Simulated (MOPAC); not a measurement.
Frequency calculation of CH5OSSi (part 1 of 3)

The run: frequency calculation of CH5OSSi, multiplicity 2. Method and program: PM6-DH2X, unrestricted, dispersion DH2X (MOPAC 23.2.5).

The geometry was optimised with PM6-DH2X.

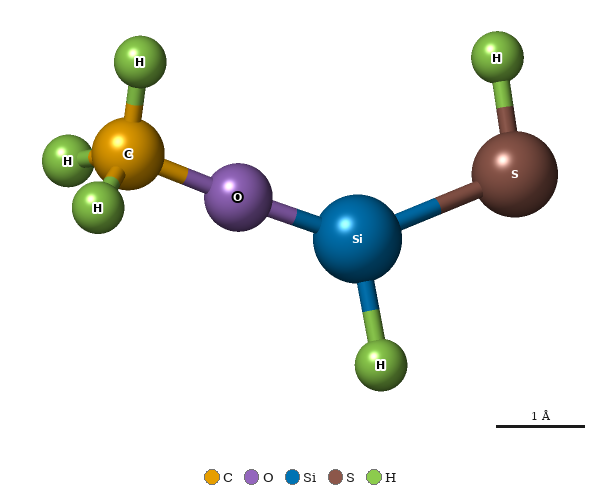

*The input geometry (ball-and-stick view, seen at a tilt).*

Bond lengths as drawn: C–H 1.10 Å, C–O 1.41 Å, H–S 1.35 Å, H–Si 1.47 Å, O–Si 1.51 Å and S–Si 2.09 Å.

## Input (run.mop)
```
THERMO FORCE PM6-DH2X AUX(PRECISION=6) THREADS=1
CH5OSSi charge 0

C     -1.479676 1     0.640807 1     0.655851 1
O     -0.377268 1     0.021339 1     0.021549 1
Si     0.835510 1    -0.604950 1    -0.619967 1
S      2.924616 1    -0.507614 1    -0.568057 1
H     -1.143152 1     0.991901 1     1.640577 1
H     -1.799356 1     1.478662 1     0.022013 1
H     -2.273097 1    -0.112659 1     0.750300 1
H      0.594706 1    -1.638701 1    -1.632590 1
H      3.199309 1     0.438978 1     0.357234 1
```

Run as:
```bash
mopac run.mop
```

## Output
```
MOPAC v23.2.5
PM6-DH2X CALCULATION RESULTS

 *  PM6-DH2X   - CORRECT DISPERSION, HALOGEN AND HYDROGEN BOND TERMS USING PM6-DH2X
 *  FORCE      - FORCE CALCULATION SPECIFIED
 *  THREADS=1  - MULTI-THREADING NOT USED
 *  AUX        - OUTPUT AUXILIARY INFORMATION
 *  THERMO     - THERMODYNAMIC QUANTITIES TO BE CALCULATED
THERMO FORCE PM6-DH2X AUX(PRECISION=6) THREADS=1
 CH5OSSi charge 0

   ATOM   CHEMICAL          X               Y               Z
  NUMBER   SYMBOL      (ANGSTROMS)     (ANGSTROMS)     (ANGSTROMS)

     1       C         -1.47967600  *   0.64080700  *   0.65585100  *
     2       O         -0.37726800  *   0.02133900  *   0.02154900  *
     3      Si          0.83551000  *  -0.60495000  *  -0.61996700  *
     4       S          2.92461600  *  -0.50761400  *  -0.56805700  *
     5       H         -1.14315200  *   0.99190100  *   1.64057700  *
     6       H         -1.79935600  *   1.47866200  *   0.02201300  *
     7       H         -2.27309700  *  -0.11265900  *   0.75030000  *
     8       H          0.59470600  *  -1.63870100  *  -1.63259000  *
     9       H          3.19930900  *   0.43897800  *   0.35723400  *

          CARTESIAN COORDINATES

    NO.       ATOM           X           Y           Z

     1         C         -1.4797      0.6408      0.6559
     2         O         -0.3773      0.0213      0.0215
     3        Si          0.8355     -0.6050     -0.6200
     4         S          2.9246     -0.5076     -0.5681
     5         H         -1.1432      0.9919      1.6406
     6         H         -1.7994      1.4787      0.0220
     7         H         -2.2731     -0.1127      0.7503
     8         H          0.5947     -1.6387     -1.6326
     9         H          3.1993      0.4390      0.3572

           Empirical Formula: C H5 O Si S  =     9 atoms

      MOLECULAR POINT GROUP   :   C1

          UHF CALCULATION, NO. OF ALPHA ELECTRONS =   13
                           NO. OF BETA  ELECTRONS =   12

          *********************************************
          *                                           *
          *                 WARNING                   *
          *                                           *
          *********************************************

          Dispersion parameters missing for Silicon

          *********************************************
          *                                           *
          *              END OF WARNING               *
          *                                           *
          *********************************************

          HEAT OF FORMATION =     -53.476558 KCALS/MOLE

          CARTESIAN COORDINATE DERIVATIVES

   NUMBER  ATOM         X            Y            Z

     1       C     -0.000312     0.000113     0.000789
     2       O      0.000515     0.003032     0.000124
     3      Si      0.004707     0.000466     0.000762
     4       S     -0.004805    -0.001329    -0.001769
     5       H      0.000174     0.000341    -0.003615
     6       H     -0.002979    -0.001933    -0.000190
     7       H      0.000065     0.000056     0.001856
     8       H      0.001259     0.001566    -0.001165
     9       H      0.001376    -0.002315     0.003209

 DIPOLE           X         Y         Z       TOTAL
 POINT-CHG.    -4.648    -0.305     0.006     4.658
 HYBRID         0.474     0.194    -0.005     0.512
 SUM           -4.174    -0.111     0.000     4.175

          GRADIENT NORM =   0.01065

          TIME FOR SCF CALCULATION =    0.02

          TIME FOR DERIVATIVES     =    0.00

          MOLECULAR WEIGHT =   93.20

          ROTATIONAL CONSTANTS IN CM(-1)

          A =    0.75657387   B =    0.06024202   C =    0.05641761

           PRINCIPAL MOMENTS OF INERTIA IN UNITS OF 10**(-40)*GRAM-CM**2

          A =       36.9994   B =      464.6716   C =      496.1705

          ORIENTATION OF MOLECULE IN FORCE CALCULATION

    NO.       ATOM         X         Y         Z

     1          C      -2.7362   -0.5338    0.0105
     2          O      -1.3215   -0.5338    0.0105
     3         Si       0.1854   -0.4724    0.0105
     4          S       1.7475    0.9189   -0.0192
     5          H      -3.0692    0.4161    0.4499
     6          H      -3.0680   -0.6286   -1.0320
     7          H      -3.0669   -1.3902    0.6133
     8          H       0.9045   -1.7507    0.0393
     9          H       1.1322    2.1224   -0.0468

    FIRST DERIVATIVES WILL BE USED IN THE CALCULATION OF SECOND DERIVATIVES

          ESTIMATED TIME TO COMPLETE CALCULATION =        1.27 SECONDS

    FOR POINT-GROUP C1   THERE ARE   1 UNIQUE SYMMETRY FUNCTIONS.

 STEP:   1 TIME =     0.02 SECS, INTEGRAL =      0.02 TIME LEFT: 172799.96
 STEP:   2 TIME =     0.02 SECS, INTEGRAL =      0.04 TIME LEFT: 172799.94
 STEP:   3 TIME =     0.02 SECS, INTEGRAL =      0.05 TIME LEFT: 172799.92
 STEP:   4 TIME =     0.03 SECS, INTEGRAL =      0.09 TIME LEFT: 172799.89
 STEP:   5 TIME =     0.02 SECS, INTEGRAL =      0.11 TIME LEFT: 172799.87
 STEP:   6 TIME =     0.02 SECS, INTEGRAL =      0.12 TIME LEFT: 172799.85
 STEP:   7 TIME =     0.05 SECS, INTEGRAL =      0.17 TIME LEFT: 172799.80
 STEP:   8 TIME =     0.04 SECS, INTEGRAL =      0.21 TIME LEFT: 172799.77
 STEP:   9 TIME =     0.03 SECS, INTEGRAL =      0.24 TIME LEFT: 172799.73
 STEP:  10 TIME =     0.04 SECS, INTEGRAL =      0.28 TIME LEFT: 172799.70
 STEP:  11 TIME =     0.03 SECS, INTEGRAL =      0.31 TIME LEFT: 172799.66
 STEP:  12 TIME =     0.04 SECS, INTEGRAL =      0.35 TIME LEFT: 172799.62
 STEP:  13 TIME =     0.02 SECS, INTEGRAL =      0.38 TIME LEFT: 172799.60
 STEP:  14 TIME =     0.02 SECS, INTEGRAL =      0.39 TIME LEFT: 172799.59
 STEP:  15 TIME =     0.01 SECS, INTEGRAL =      0.40 TIME LEFT: 172799.57
 STEP:  16 TIME =     0.01 SECS, INTEGRAL =      0.41 TIME LEFT: 172799.56
 STEP:  17 TIME =     0.02 SECS, INTEGRAL =      0.43 TIME LEFT: 172799.55
 STEP:  18 TIME =     0.02 SECS, INTEGRAL =      0.45 TIME LEFT: 172799.53
 STEP:  19 TIME =     0.01 SECS, INTEGRAL =      0.46 TIME LEFT: 172799.52
 STEP:  20 TIME =     0.02 SECS, INTEGRAL =      0.47 TIME LEFT: 172799.50
 STEP:  21 TIME =     0.01 SECS, INTEGRAL =      0.48 TIME LEFT: 172799.49
 STEP:  22 TIME =     0.02 SECS, INTEGRAL =      0.50 TIME LEFT: 172799.47
 STEP:  23 TIME =     0.02 SECS, INTEGRAL =      0.52 TIME LEFT: 172799.46
 STEP:  24 TIME =     0.02 SECS, INTEGRAL =      0.54 TIME LEFT: 172799.43
 STEP:  25 TIME =     0.03 SECS, INTEGRAL =      0.57 TIME LEFT: 172799.41
 STEP:  26 TIME =     0.03 SECS, INTEGRAL =      0.60 TIME LEFT: 172799.38
 STEP:  27 TIME =     0.02 SECS, INTEGRAL =      0.62 TIME LEFT: 172799.36

(To convert to Hartree/Bohr^2, multiply by (10^(-21) x N x a0^2)/(4.184 x 627.51) =  0.0642)

           FORCE MATRIX IN MILLIDYNES/ANGSTROM

                  C  1       O  2      Si  3       S  4       H  5       H  6
 ------------------------------------------------------------------------------
     C    1  10.999461
     O    2   3.867558   7.651282
    Si    3   0.766247   2.304011   6.348105
     S    4   0.048144   0.107070   2.267692   4.995616
     H    5   3.420536   0.773192   0.054540   0.005782   4.179173
     H    6   3.421535   0.774452   0.056350   0.003296   0.422253   4.179935
     H    7   3.420124   0.770663   0.058759   0.002384   0.421336   0.422274
     H    8   0.022976   0.103696   2.456232   0.198381   0.004458   0.002325
     H    9   0.003923   0.043695   0.225104   4.112346   0.002432   0.001258

                  H  7       H  8       H  9
 ------------------------------------------
     H    7   4.178776
     H    8   0.004061   2.480747
     H    9   0.000857   0.076037   4.168823

          HEAT OF FORMATION =     -53.476558 KCALS/MOLE

          ZERO POINT ENERGY      33.580 KCAL/MOL

           NORMAL COORDINATE ANALYSIS (Total motion = 1 Angstrom)

   Root No.       1         2         3         4         5         6         7         8

                 1 A       2 A       3 A       4 A       5 A       6 A       7 A       8 A

                  41.3      91.2     112.1     259.6     269.4     372.8     405.2     513.6

           1    0.0011   -0.0356    0.0001    0.0218   -0.0001   -0.0002   -0.0902   -0.0273
           2    0.0028   -0.1019   -0.0002   -0.0590   -0.0014    0.0001   -0.0081   -0.0002
           3   -0.0183    0.0008   -0.0343    0.0007   -0.0671   -0.0015   -0.0000    0.0001
           4    0.0011   -0.0364    0.0001    0.0229   -0.0001   -0.0002   -0.0784   -0.0193
           5   -0.0004    0.0142   -0.0008    0.1714    0.0034   -0.0004    0.0136    0.0169
           6    0.0044   -0.0001    0.0132   -0.0032    0.1688    0.0117   -0.0002   -0.0005
           7    0.0010   -0.0333   -0.0000    0.0125   -0.0000    0.0001    0.0066    0.0061
           8   -0.0020    0.0787    0.0012   -0.0377   -0.0011   -0.0003   -0.0765   -0.0342
           9    0.0253    0.0003    0.0447    0.0012   -0.0546   -0.0244    0.0019    0.0007
          10   -0.0018    0.0605   -0.0001   -0.0284    0.0001    0.0002    0.0846   -0.0063
          11    0.0006   -0.0284   -0.0006   -0.0159    0.0001   -0.0003    0.0710    0.0108
          12   -0.0159   -0.0006   -0.0302   -0.0001    0.0059   -0.0123   -0.0016   -0.0002
          13   -0.0035   -0.1147   -0.0138   -0.1376   -0.0819   -0.0047   -0.1067   -0.0365
          14   -0.1126   -0.1382    0.0119   -0.1170   -0.0028    0.0008   -0.0152   -0.0038
          15    0.2278    0.0191   -0.0709    0.0020   -0.1281   -0.0070   -0.0008   -0.0002
          16    0.0170   -0.0287    0.0347    0.0357    0.1857    0.0110   -0.0876   -0.0255
          17    0.2804   -0.1101   -0.0287   -0.1176   -0.0014    0.0001   -0.0154   -0.0029
          18   -0.0486   -0.0007   -0.0428    0.0017   -0.1280   -0.0053    0.0009    0.0005
          19   -0.0103    0.0361   -0.0205    0.1699   -0.1045   -0.0069   -0.0736   -0.0166
          20   -0.1560   -0.1413    0.0165   -0.1170   -0.0040    0.0005   -0.0137   -0.0032
          21   -0.2501   -0.0153   -0.0220    0.0012   -0.1298   -0.0048   -0.0001    0.0002
          22    0.0019   -0.0596    0.0011   -0.0386    0.0009   -0.0004   -0.0901    0.3086
          23   -0.0006    0.0610   -0.0066   -0.0622   -0.0008    0.0106   -0.1326    0.1295
          24    0.0598    0.0018   -0.3286    0.0004   -0.0625    0.4734    0.0007   -0.0012
          25   -0.0055    0.1722    0.0013   -0.0969    0.0007   -0.0011   -0.1995    0.4324
          26   -0.0018    0.0276    0.0093   -0.0490   -0.0019    0.0096   -0.0678    0.2215
          27   -0.0412   -0.0024    0.3793    0.0077   -0.0967    0.4473    0.0029   -0.0046

   Root No.       9        10        11        12        13        14        15        16

                 9 A      10 A      11 A      12 A      13 A      14 A      15 A      16 A

                 622.6     756.6    1105.1    1107.3    1136.7    1244.2    1244.7    1343.8

           1   -0.0671    0.0356   -0.0067    0.0009   -0.3393    0.0002    0.0002   -0.0433
           2    0.0009    0.0010   -0.0758    0.0027    0.0119   -0.0274    0.0231   -0.0001
           3   -0.0000    0.0000    0.0028    0.0750    0.0010   -0.0231   -0.0273   -0.0000
           4   -0.0486    0.0188    0.0060   -0.0008    0.3093    0.0000   -0.0001   -0.0252
           5    0.0025    0.0069    0.0351   -0.0013   -0.0081   -0.0041    0.0035    0.0000
           6   -0.0002   -0.0002   -0.0013   -0.0355   -0.0005   -0.0035   -0.0041   -0.0000
           7    0.0803   -0.0642   -0.0002    0.0001   -0.0252   -0.0000   -0.0000    0.0019
           8    0.0309   -0.0106   -0.0003    0.0000    0.0013    0.0000   -0.0000    0.0001
           9   -0.0006    0.0002   -0.0000    0.0009   -0.0000   -0.0000   -0.0000   -0.0000
          10   -0.0166    0.0253    0.0001   -0.0000    0.0027    0.0000    0.0000   -0.0002
          11   -0.0288    0.0015    0.0000   -0.0000   -0.0005   -0.0000    0.0000    0.0000
          12    0.0006   -0.0000    0.0000   -0.0001    0.0000    0.0000   -0.0000    0.0000
          13   -0.0666    0.0331    0.3583   -0.1800   -0.1274   -0.1802    0.0487    0.2887
          14   -0.0005    0.0020    0.1010    0.0192    0.0191   -0.1130   -0.1513    0.0979
          15   -0.0005    0.0002   -0.0280   -0.1361    0.0188    0.0695    0.3742    0.0460
          16   -0.0662    0.0344   -0.0236    0.3971   -0.0592    0.1323    0.1314    0.2896
          17    0.0013    0.0012    0.1486    0.0009   -0.0256    0.2877   -0.3003   -0.0095
          18    0.0013   -0.0011   -0.0093   -0.0869   -0.0375   -0.0800   -0.0261   -0.1076
          19   -0.0661    0.0354   -0.3403   -0.2171   -0.0271    0.0466   -0.1813    0.2885
          20    0.0023    0.0004    0.1069   -0.0325   -0.0444    0.2174    0.1204   -0.0874
          21   -0.0006    0.0010    0.0246   -0.1284    0.0157    0.3416    0.0437    0.0625
          22    0.2811    0.4036   -0.0046   -0.0001   -0.0090   -0.0004    0.0001    0.0009
          23    0.1319    0.2520   -0.0013   -0.0001    0.0317   -0.0003    0.0002   -0.0027
          24   -0.0036   -0.0054   -0.0000   -0.0008   -0.0007   -0.0003    0.0009    0.0001
          25   -0.2207   -0.2419   -0.0011    0.0001   -0.0273   -0.0001    0.0003    0.0014
          26   -0.1289   -0.1309   -0.0007    0.0001   -0.0148   -0.0001    0.0003    0.0006
          27    0.0020    0.0030   -0.0001    0.0003    0.0006    0.0000    0.0003   -0.0001

   Root No.      17        18        19        20        21

                17 A      18 A      19 A      20 A      21 A

                2073.7    2676.0    2676.3    2688.4    2749.4
```

The MOPAC run behind this (9 atoms in its input) took 0.69 s on one thread of Arm Neoverse N1. The host was shared with other jobs.
